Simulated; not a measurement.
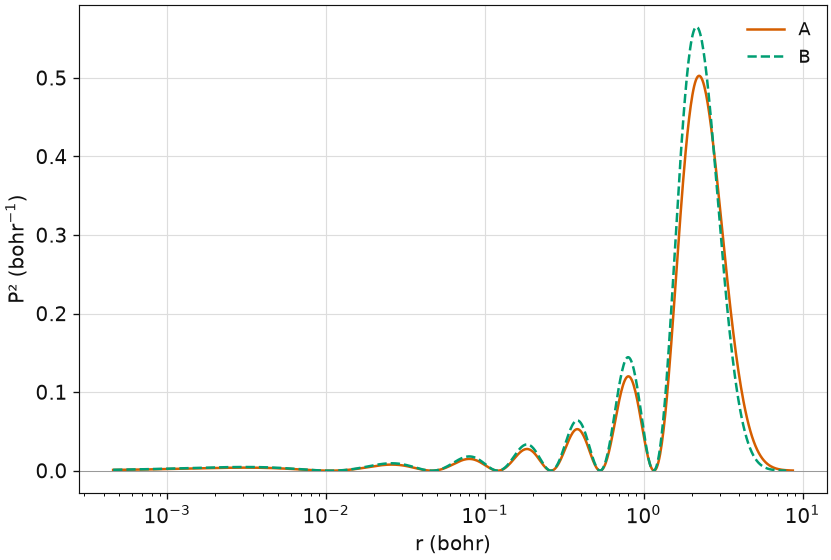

Two charge states of darmstadtium were computed: Ds in [Rn] 5f14 6d9 7s1 (6d3/2: 4, 6d5/2: 5); Ds⁺ in [Xe] 4f14 5d10 5f14 6s2 6p5 6d9 7s1 (6p1/2: 2, 6p3/2: 3, 6d3/2: 4, 6d5/2: 5). The calculation used the in-house radial solver at this level: Dirac Kohn-Sham, PBE, spin-unpolarised, spherical densities, finite nucleus.

The plot shows P² of the 7s orbital in both runs (large components where relativistic).

### Which curve belongs to which run?

A is Ds in [Rn] 5f14 6d9 7s1 (6d3/2: 4, 6d5/2: 5) (⟨r⟩ = 2.66 bohr, eigenvalue −7.98 eV); B is Ds⁺ in [Xe] 4f14 5d10 5f14 6s2 6p5 6d9 7s1 (6p1/2: 2, 6p3/2: 3, 6d3/2: 4, 6d5/2: 5) (⟨r⟩ = 2.46 bohr, eigenvalue −16.7 eV). Fewer electrons screen less, so the orbital shrinks.

Run times: of two timed runs behind this, the shorter took 0.22 s of wall time and the longer 0.23 s, on one thread (processor not recorded).
